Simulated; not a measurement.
**Geometry relaxation, with input and output: WH7ClO6**

System: WH7ClO6.
Method: RKS PBE/def2-SVP.

The input holds or restrains some coordinates. It belongs to a series of runs on one base structure; here: pulled along the bonds that form and break, towards end B. Figures and captions count atoms from 1; the log counts them from 0 in places.

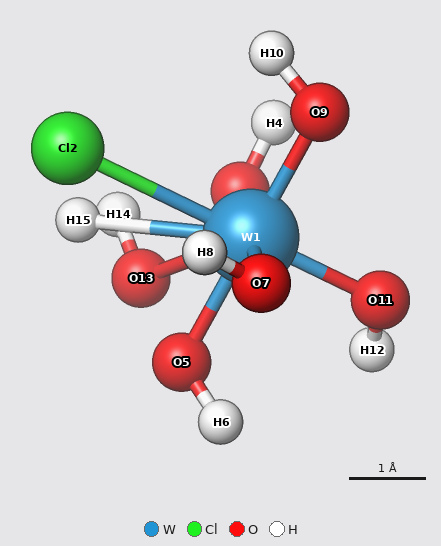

**Figure 1.** The input geometry (ball-and-stick view, seen at a tilt; atoms are numbered from 1 in the order of the input). Sticks mark near contacts.

## Input
```yaml
crystal:
  periodic: [false, false, false]
  atoms:
    - { symbol: W, position_ang: [0.0, 0.0, 0.0] }
    - { symbol: Cl, position_ang: [0.0, 0.0, 2.74] }
    - { symbol: O, position_ang: [1.94, 0.0, 0.0] }
    - { symbol: H, position_ang: [2.2771, -0.9519, -0.0197] }
    - { symbol: O, position_ang: [0.0, 1.94, 0.0] }
    - { symbol: H, position_ang: [-0.6343, 2.2771, -0.71] }
    - { symbol: O, position_ang: [-1.94, 0.0, 0.0] }
    - { symbol: H, position_ang: [-2.2771, -0.1263, 0.9437] }
    - { symbol: O, position_ang: [0.0, -1.94, 0.0] }
    - { symbol: H, position_ang: [0.3816, -2.2771, 0.8723] }
    - { symbol: O, position_ang: [0.0, 0.0, -1.94] }
    - { symbol: H, position_ang: [0.5278, 0.7924, -2.2771] }
    - { symbol: O, position_ang: [1.4721, 1.5335, 0.7063] }
    - { symbol: H, position_ang: [2.2027, 1.0805, 1.2365] }
    - { symbol: H, position_ang: [1.039, 1.0824, 1.9242] }
basis:
  gaussian: { orbitals: def2-SVP }
hamiltonian:
  xc: pbe
relax:
  f_tol: 0.15
  max_steps: 25
  restrain:
    - { distance: [0, 12], at: 1.94, k: 30.0 }
    - { distance: [14, 1], at: 1.37, k: 30.0 }
    - { distance: [0, 1], at: 3.59, k: 30.0 }
    - { distance: [14, 12], at: 2.21, k: 30.0 }
```

Machine: 4 threads of Intel Xeon (Granite Rapids), 32 GiB of memory available, shared host.

Command:
```bash
dft run input.yaml --threads 4 --pin off --max-ram 5120MiB --backend cpu --events-out ev --progress --plain --runs-dir out
```

## Output
```
The last accepted step is kept in [file] (removed where the run ends without a failure and the disk answers)
Engine: dft, x86_64-unknown-linux-gnu
Functional definition: PBE
  parameter kappa = 0.804
  parameter beta = 0.06672455060314922
  exchange = pbe_x(kappa = kappa, mu = beta*pi^2/3)
  correlation = pbe_c(beta = beta)
1766 factors; their error is unknown
mean field evaluation 1: about -26674.6402 eV, gradient 1.4e2 eV
mean field evaluation 2: about -26182.4927 eV, gradient 4.4e2 eV
mean field evaluation 4: about -26685.9529 eV, gradient 1.2e2 eV
mean field evaluation 8: about -26712.4404 eV, gradient 5.2e0 eV
mean field evaluation 16: about -26712.4236 eV, gradient 1.4e-1 eV
mean field evaluation 32: about -26711.8423 eV, gradient 8.5e0 eV
mean field -26712.42362394 eV, -981.6634618486 hartree, gradient 2.0e-5 eV, S^2 0.000000; 2 other end points of the search recorded, 0 dependent functions left out
the calculation of the forces begins
reference -26712.42369985 eV, -981.6634646383 hartree; 43, 43 occupied and 126, 126 virtual orbitals, 1766 factors
relax step   1: F+E_penalty+E_count = -26712.42362394 eV  Δ(F+E_penalty+E_count) = +0.000e0 eV  max|allowed force component| = 1.128e1 eV/Å  E_restraint = 24.50672871 eV  max|allowed force component, restraints' pulls added| = 2.614e1 eV/Å  Δτ_max = 0.0000 Å  (73 SCF iters, accepted)
  distance W 0 - O 12 = 2.2400 Å
  distance H 14 - Cl 1 = 1.7078 Å
  distance W 0 - Cl 1 = 2.7400 Å
  distance H 14 - O 12 = 1.3691 Å
these checks for a lower state are left out or cut short: starts, cluster_reference, orbital_swaps, neighbouring_geometries, increment
1766 factors; their error is unknown
mean field -26713.49150807 eV, -981.7027058667 hartree, gradient 2.4e-5 eV, S^2 0.000000; 0 other end points of the search recorded, 0 dependent functions left out
[... from here on the field's lines of each further geometry are left out, up to the last ...]
relax step   2: F+E_penalty+E_count = -26713.49150807 eV  Δ(F+E_penalty+E_count) = -1.068e0 eV  max|allowed force component| = 8.655e0 eV/Å  E_restraint = 11.76504374 eV  max|allowed force component, restraints' pulls added| = 1.860e1 eV/Å  Δτ_max = 0.1947 Å  (47 SCF iters, accepted)
relax step   3: F+E_penalty+E_count = -26714.24400791 eV  Δ(F+E_penalty+E_count) = -7.525e-1 eV  max|allowed force component| = 6.426e0 eV/Å  E_restraint = 4.21782866 eV  max|allowed force component, restraints' pulls added| = 9.781e0 eV/Å  Δτ_max = 0.1949 Å  (47 SCF iters, accepted)
relax step   4: F+E_penalty+E_count = -26716.14803916 eV  Δ(F+E_penalty+E_count) = -1.904e0 eV  max|allowed force component| = 3.801e0 eV/Å  E_restraint = 0.64723891 eV  max|allowed force component, restraints' pulls added| = 4.130e0 eV/Å  Δτ_max = 0.1947 Å  (44 SCF iters, accepted)
relax step   5: F+E_penalty+E_count = -26717.90732953 eV  Δ(F+E_penalty+E_count) = -1.759e0 eV  max|allowed force component| = 2.401e0 eV/Å  E_restraint = 0.05686879 eV  max|allowed force component, restraints' pulls added| = 1.261e0 eV/Å  Δτ_max = 0.1948 Å  (44 SCF iters, accepted)
relax step   6: F+E_penalty+E_count = -26718.79883682 eV  Δ(F+E_penalty+E_count) = -8.915e-1 eV  max|allowed force component| = 1.828e0 eV/Å  E_restraint = 0.01547118 eV  max|allowed force component, restraints' pulls added| = 1.828e0 eV/Å  Δτ_max = 0.1950 Å  (37 SCF iters, accepted)
relax step   7: F+E_penalty+E_count = -26719.42274121 eV  Δ(F+E_penalty+E_count) = -6.239e-1 eV  max|allowed force component| = 1.237e0 eV/Å  E_restraint = 0.01401242 eV  max|allowed force component, restraints' pulls added| = 1.237e0 eV/Å  Δτ_max = 0.1998 Å  (38 SCF iters, accepted)
relax step   8: F+E_penalty+E_count = -26719.72680667 eV  Δ(F+E_penalty+E_count) = -3.041e-1 eV  max|allowed force component| = 2.025e0 eV/Å  E_restraint = 0.01328901 eV  max|allowed force component, restraints' pulls added| = 2.025e0 eV/Å  Δτ_max = 0.1948 Å  (38 SCF iters, accepted)
relax step   9: F+E_penalty+E_count = -26719.97566700 eV  Δ(F+E_penalty+E_count) = -2.489e-1 eV  max|allowed force component| = 9.635e-1 eV/Å  E_restraint = 0.01666605 eV  max|allowed force component, restraints' pulls added| = 9.635e-1 eV/Å  Δτ_max = 0.2000 Å  (38 SCF iters, accepted)
relax step  10: F+E_penalty+E_count = -26720.07064716 eV  Δ(F+E_penalty+E_count) = -9.498e-2 eV  max|allowed force component| = 1.060e0 eV/Å  E_restraint = 0.01472769 eV  max|allowed force component, restraints' pulls added| = 1.060e0 eV/Å  Δτ_max = 0.1911 Å  (38 SCF iters, accepted)
relax step  11: F+E_penalty+E_count = -26720.14020434 eV  Δ(F+E_penalty+E_count) = -6.956e-2 eV  max|allowed force component| = 8.928e-1 eV/Å  E_restraint = 0.01726610 eV  max|allowed force component, restraints' pulls added| = 8.692e-1 eV/Å  Δτ_max = 0.1945 Å  (38 SCF iters, accepted)
relax step  12: F+E_penalty+E_count = -26720.20760634 eV  Δ(F+E_penalty+E_count) = -6.740e-2 eV  max|allowed force component| = 8.462e-1 eV/Å  E_restraint = 0.02292603 eV  max|allowed force component, restraints' pulls added| = 4.219e-1 eV/Å  Δτ_max = 0.2000 Å  (38 SCF iters, accepted)
relax step  13: F+E_penalty+E_count = -26720.24347440 eV  Δ(F+E_penalty+E_count) = -3.587e-2 eV  max|allowed force component| = 8.530e-1 eV/Å  E_restraint = 0.02900114 eV  max|allowed force component, restraints' pulls added| = 3.190e-1 eV/Å  Δτ_max = 0.1954 Å  (37 SCF iters, accepted)
relax step  14: F+E_penalty+E_count = -26720.26005806 eV  Δ(F+E_penalty+E_count) = -1.658e-2 eV  max|allowed force component| = 8.451e-1 eV/Å  E_restraint = 0.02729429 eV  max|allowed force component, restraints' pulls added| = 2.127e-1 eV/Å  Δτ_max = 0.0922 Å  (33 SCF iters, accepted)
relax step  15: F+E_penalty+E_count = -26720.26491110 eV  Δ(F+E_penalty+E_count) = -4.853e-3 eV  max|allowed force component| = 7.260e-1 eV/Å  E_restraint = 0.03085344 eV  max|allowed force component, restraints' pulls added| = 1.873e-1 eV/Å  Δτ_max = 0.1075 Å  (32 SCF iters, accepted)
relax step  16: F+E_penalty+E_count = -26720.26382636 eV  Δ(F+E_penalty+E_count) = +1.085e-3 eV  max|allowed force component| = 9.477e-1 eV/Å  E_restraint = 0.02344812 eV  max|allowed force component, restraints' pulls added| = 3.317e-1 eV/Å  Δτ_max = 0.0985 Å  (33 SCF iters, accepted)
the calculation of the forces begins
reference -26720.27066951 eV, -981.9518354547 hartree; 43, 43 occupied and 126, 126 virtual orbitals, 1766 factors
relax step  17: F+E_penalty+E_count = -26720.27059463 eV  Δ(F+E_penalty+E_count) = -6.768e-3 eV  max|allowed force component| = 8.245e-1 eV/Å  E_restraint = 0.02679596 eV  max|allowed force component, restraints' pulls added| = 6.957e-2 eV/Å  Δτ_max = 0.0403 Å  (32 SCF iters, accepted)
```

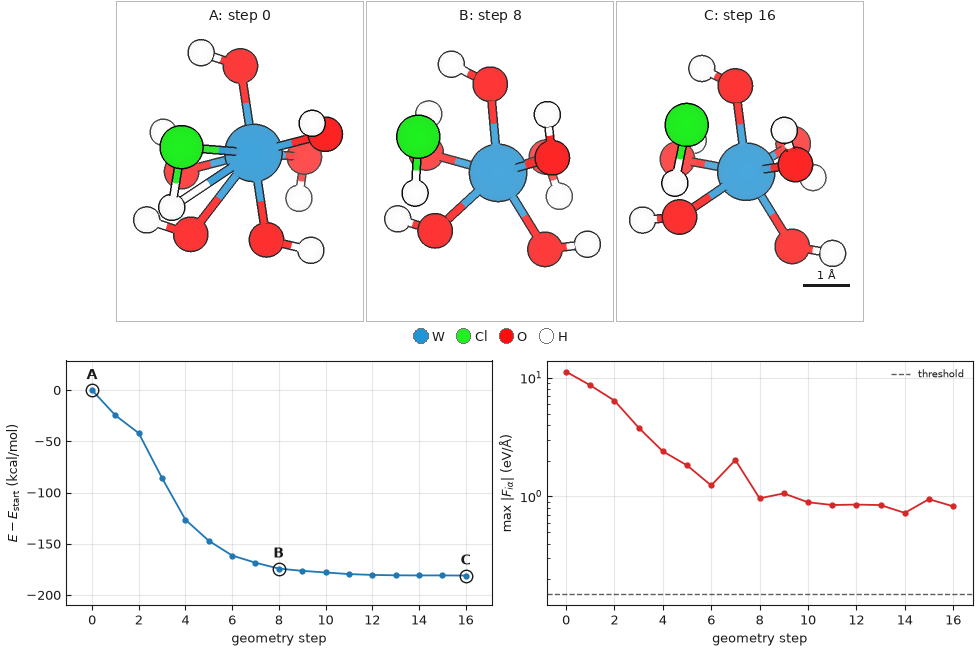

**Figure 2.** Frames of the restrained relaxation (ball-and-stick view, seen at a tilt) above the curves, on which the letters mark them (the first geometry is step 0 here and step 1 in the log).

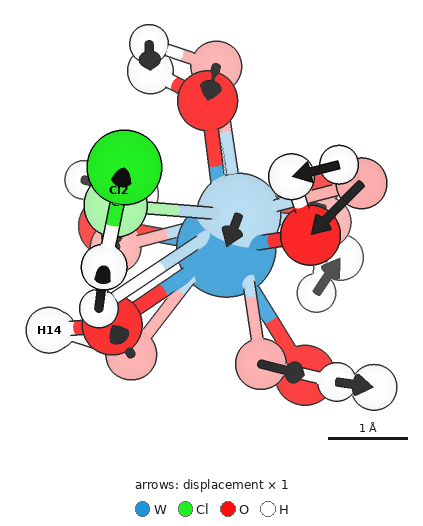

**Figure 3.** Start (faint) and end (solid) with the displacements as black arrows, at true length (ball-and-stick view, seen at a tilt). The two geometries are laid on each other by the best rigid fit. Over 16 geometry steps the energy falls by 181.0 kcal/mol. Largest force component: 11 eV/Å at the start, 0.82 eV/Å at the end. The largest move after the best rigid fit is that of H15, 1.56 Å. By element the largest moves are H 1.56 Å, O 0.98 Å, Cl 0.88 Å, W 0.50 Å. Distances before and after: W1–Cl2 2.740 → 3.616 Å, W1–H15 2.440 → 3.282 Å, Cl2–H15 1.708 → 1.339 Å, W1–O13 2.240 → 1.934 Å. Bonds break: W1–Cl2 (2.74 → 3.62 Å). Among the angles that change: O5–W1–O13 46.8° → 90.7°, O11–W1–O13 108.4° → 152.1°, O7–W1–O13 131.1° → 96.8°. (Atoms are counted from 1 in the order of the input.)

```
  distance W 0 - O 12 = 1.9345 Å
  distance H 14 - Cl 1 = 1.3387 Å
  distance W 0 - Cl 1 = 3.6163 Å
  distance H 14 - O 12 = 2.2008 Å
1766 factors; their error is unknown
mean field -26720.27059463 eV, -981.9518327027 hartree, gradient 2.1e-5 eV, S^2 0.000000; 1 other end points of the search recorded, 0 dependent functions left out
the calculation of the forces begins
reference -26720.27066951 eV, -981.9518354547 hartree; 43, 43 occupied and 126, 126 virtual orbitals, 1766 factors
Total energy: -26720.27066951 eV, -981.9518354547 hartree
Atom 0 at     0.333574     0.333648    -0.131153 Å, force     0.236067     0.172589    -0.622369 eV/Å
Atom 1 at    -0.484730    -0.285413     3.336481 Å, force     0.326620     0.722747     0.601848 eV/Å
Atom 2 at     2.177275    -0.362706    -0.353293 Å, force    -0.023509     0.028210    -0.010884 eV/Å
Atom 3 at     2.235874    -0.852703    -1.198083 Å, force     0.010107    -0.012515     0.007772 eV/Å
Atom 4 at    -0.024925     2.017886    -0.995103 Å, force    -0.013319    -0.005826    -0.006048 eV/Å
Atom 5 at    -0.923922     2.358242    -1.157156 Å, force     0.017455     0.004445    -0.001043 eV/Å
Atom 6 at    -1.411174     0.603656     0.618941 Å, force    -0.000704    -0.015094    -0.012013 eV/Å
Atom 7 at    -1.677709    -0.053472     1.299795 Å, force     0.006464     0.029944    -0.011944 eV/Å
Atom 8 at    -0.100877    -1.443221     0.512796 Å, force     0.054848     0.020860    -0.012342 eV/Å
Atom 9 at     0.698741    -2.008071     0.492207 Å, force    -0.032430    -0.003231    -0.001794 eV/Å
Atom 10 at     0.166732    -0.386402    -1.938484 Å, force    -0.004119    -0.007596     0.004595 eV/Å
Atom 11 at     0.212320     0.309621    -2.621558 Å, force     0.001525     0.005903    -0.004848 eV/Å
Atom 12 at     1.323726     1.232507     1.266621 Å, force    -0.210934    -0.117525     0.147241 eV/Å
Atom 13 at     2.291139     1.089691     1.239594 Å, force    -0.011113     0.001551    -0.014425 eV/Å
Atom 14 at     0.172854     0.857336     3.104595 Å, force    -0.356958    -0.824462    -0.063746 eV/Å
Dipole moment:     0.219359     0.127534    -0.265212 e Å
```

## Trajectory as extended XYZ (Å, eV, eV/Å), 7 of the 17 frames kept, from step=1 to step=17
```
15
Properties=species:S:1:pos:R:3:forces:R:3 step=1 energy=-26712.42362
W     0.0000    0.0000    0.0000    0.5695   1.8750  -1.5959
Cl    0.0000    0.0000    2.7400    0.3854   0.2885  -0.9868
O     1.9400    0.0000    0.0000    3.6529  -9.4744  -3.1822
H     2.2771   -0.9519   -0.0197   -0.0116   0.0907  -0.7625
O     0.0000    1.9400    0.0000   -8.3309   2.7436  -5.6362
H    -0.6343    2.2771   -0.7100   -0.3575   0.0470   0.7136
O    -1.9400    0.0000    0.0000   -0.1022  -0.1160   1.9428
H    -2.2771   -0.1263    0.9437    0.0140  -0.0085  -1.3000
O     0.0000   -1.9400    0.0000    0.6702  -0.2646   1.8262
H     0.3816   -2.2771    0.8723   -0.4972  -0.0086  -1.1792
O     0.0000    0.0000   -1.9400    0.4983   1.1012   0.5233
H     0.5278    0.7924   -2.2771   -0.6741  -1.1457   0.2760
O     1.4721    1.5335    0.7063    3.6137   3.3743  11.2809
H     2.2027    1.0805    1.2365    1.2705   0.4558  -0.7766
H     1.0390    1.0824    1.9242   -0.7010   1.0418  -1.1435
15
Properties=species:S:1:pos:R:3:forces:R:3 step=4 energy=-26716.14804
W     0.1990    0.1975   -0.2303   -0.9333  -1.2832   2.4063
Cl    0.0682    0.0691    3.2139    0.3945   0.3482  -0.5262
O     2.0695   -0.2416   -0.1126    1.5100  -2.9761  -0.8247
H     2.3127   -1.1686   -0.0528   -0.1214  -1.3892  -0.3955
O    -0.2206    2.0503   -0.1046   -2.6079   1.5427  -1.7899
H    -0.8204    2.3406   -0.8012   -1.4628   0.1743  -0.2439
O    -1.8249    0.0230    0.0408    1.5280   0.3198   0.6155
H    -2.2612   -0.1369    0.9119    0.3781  -0.1246  -0.5748
O     0.0233   -1.8330    0.0502    0.3056   1.4124   0.7228
H     0.3774   -2.2783    0.8521   -0.0518   0.0888  -0.3660
O     0.0186    0.0351   -2.0440    0.3459   0.6445  -1.1253
H     0.5433    0.8016   -2.3531    0.1553   0.0729  -0.9589
O     1.5289    1.5605    0.5487    0.8535   1.1191   3.8013
H     2.1892    1.1200    1.1510    0.0948   0.1044  -1.0309
H     0.7861    0.8714    2.4061   -0.3884  -0.0540   0.2902
15
Properties=species:S:1:pos:R:3:forces:R:3 step=6 energy=-26718.79884
W     0.2702    0.2872   -0.1878   -0.2853   0.0440  -0.5601
Cl    0.0192   -0.0114    3.3856    0.5631   0.7871  -0.5728
O     2.1300   -0.4446   -0.1401    0.2389  -1.0329  -0.0889
H     2.2057   -1.4330   -0.1891   -0.2563   0.7494  -0.1982
O    -0.3264    2.1738   -0.3539   -1.4319   0.1299  -1.8282
H    -1.1917    2.2688   -0.8857    1.1917  -0.3688   1.2088
O    -1.6360    0.1469    0.1297   -0.3890   0.4684   0.8247
H    -2.1238   -0.2591    0.8864    0.6227  -0.2126  -0.6249
O    -0.0207   -1.6304    0.1991   -0.1202  -0.2429   0.6581
H     0.4488   -2.2108    0.8422    0.0576   0.4381  -0.4564
O     0.1320    0.1535   -2.0722    0.3622  -0.0019   0.1544
H     0.6408    0.8649   -2.5129   -0.0241  -0.0298  -0.1836
O     1.4657    1.5367    0.7264    0.4344  -0.3706   1.6775
H     2.2921    1.0329    0.9711   -0.4560   0.2568  -0.4386
H     0.6832    0.9352    2.6775   -0.5078  -0.6144   0.4282
15
Properties=species:S:1:pos:R:3:forces:R:3 step=9 energy=-26719.97567
W     0.3038    0.3725   -0.1345    0.0505   0.0756  -0.7069
Cl   -0.0997   -0.1612    3.4080    0.4431   0.7889  -0.0156
O     2.1075   -0.4653   -0.1812   -0.0341  -0.1843   0.1344
H     2.1435   -1.3636   -0.5660    0.0547   0.2122  -0.1396
O    -0.1803    2.1499   -0.7904   -0.3606  -0.1510   0.0081
H    -1.1320    2.2287   -1.0355    0.3503   0.0110   0.0825
O    -1.5341    0.4632    0.4492   -0.2449  -0.9120   0.5135
H    -1.8299   -0.4169    0.8422    0.4025   0.9635  -0.4400
O    -0.1618   -1.4798    0.3616    0.1818  -0.0868   0.2403
H     0.5733   -2.0710    0.6497   -0.2830   0.3639  -0.2337
O     0.2245   -0.0629   -2.0093    0.0778   0.2407  -0.1515
H     0.3924    0.7493   -2.5424   -0.0890  -0.4095   0.1040
O     1.4004    1.4886    1.0083   -0.0597  -0.2972   0.3850
H     2.2754    1.0367    1.0729   -0.1035   0.1404   0.0551
H     0.5059    0.9424    2.9436   -0.3857  -0.7556   0.1645
15
Properties=species:S:1:pos:R:3:forces:R:3 step=12 energy=-26720.20761
W     0.3193    0.3576   -0.1126    0.2274   0.3994  -0.7425
Cl   -0.2634   -0.2000    3.4066    0.3541   0.7886   0.3345
O     2.1387   -0.4206   -0.2499    0.1268  -0.4219  -0.3751
H     2.2541   -1.0286   -1.0210   -0.1187   0.3987   0.3731
O    -0.0831    2.0750   -0.9062   -0.1504  -0.0697   0.0342
H    -1.0238    2.2737   -1.0885    0.1089   0.0276  -0.0318
O    -1.4872    0.5540    0.5245    0.0126  -0.0718   0.0954
H    -1.7821   -0.2493    1.0050   -0.0450   0.0565   0.0461
O    -0.1680   -1.4330    0.4737    0.0692  -0.0995   0.0460
H     0.6073   -2.0319    0.4894   -0.0494   0.0895   0.0209
O     0.2153   -0.2749   -1.9490    0.0003   0.0925  -0.1170
H     0.2829    0.4534   -2.6014    0.0034  -0.1458   0.1190
O     1.3447    1.3459    1.1966   -0.1261  -0.2931   0.1392
H     2.2769    1.0378    1.1856   -0.0268   0.0953   0.0617
H     0.3571    0.9516    3.1233   -0.3864  -0.8462  -0.0038
15
Properties=species:S:1:pos:R:3:forces:R:3 step=14 energy=-26720.26006
W     0.3427    0.3408   -0.1230    0.2240   0.1965  -0.5713
Cl   -0.4680   -0.2314    3.3562    0.3121   0.7563   0.5191
O     2.1735   -0.3858   -0.3384    0.0745  -0.0431  -0.1703
H     2.2531   -0.8551   -1.1947   -0.0283  -0.0023   0.0918
O    -0.0369    2.0408   -0.9472   -0.1160   0.0053  -0.0386
H    -0.9605    2.3087   -1.1236    0.1208   0.0219   0.0045
O    -1.4207    0.5880    0.5945   -0.0846  -0.1407   0.1707
H    -1.6955   -0.1209    1.2226    0.0363   0.1603  -0.1041
O    -0.1059   -1.4322    0.5261    0.1059  -0.0790  -0.0369
H     0.6847   -2.0123    0.4990   -0.0817   0.0672   0.0075
O     0.1662   -0.3533   -1.9395    0.0522   0.0500  -0.0029
H     0.2136    0.3477   -2.6189   -0.0002  -0.0432   0.0362
O     1.3592    1.2356    1.2599   -0.0644  -0.1877   0.0607
H     2.3188    1.0233    1.2165   -0.2127   0.0837   0.0437
H     0.1645    0.9168    3.0867   -0.3380  -0.8451  -0.0100
15
Properties=species:S:1:pos:R:3:forces:R:3 step=17 energy=-26720.27060
W     0.3336    0.3336   -0.1312    0.2361   0.1726  -0.6224
Cl   -0.4847   -0.2854    3.3365    0.3266   0.7227   0.6018
O     2.1773   -0.3627   -0.3533   -0.0235   0.0282  -0.0109
H     2.2359   -0.8527   -1.1981    0.0101  -0.0125   0.0078
O    -0.0249    2.0179   -0.9951   -0.0133  -0.0058  -0.0060
H    -0.9239    2.3582   -1.1572    0.0175   0.0044  -0.0010
O    -1.4112    0.6037    0.6189   -0.0007  -0.0151  -0.0120
H    -1.6777   -0.0535    1.2998    0.0065   0.0299  -0.0119
O    -0.1009   -1.4432    0.5128    0.0548   0.0209  -0.0123
H     0.6987   -2.0081    0.4922   -0.0324  -0.0032  -0.0018
O     0.1667   -0.3864   -1.9385   -0.0041  -0.0076   0.0046
H     0.2123    0.3096   -2.6216    0.0015   0.0059  -0.0048
O     1.3237    1.2325    1.2666   -0.2109  -0.1175   0.1472
H     2.2911    1.0897    1.2396   -0.0111   0.0016  -0.0144
H     0.1729    0.8573    3.1046   -0.3570  -0.8245  -0.0637
```

## Results in brief

```tsv
quantity	value
outcome	converged under the restraints of the input
total energy	−26720.2707 eV
mean-field energy	−26720.2707 eV
largest force (length of the vector) at the end, held atoms and coordinates included	0.996 eV/Å
wall time	35 s (CPU time 2.1 min)
peak memory	0.28 GiB
```
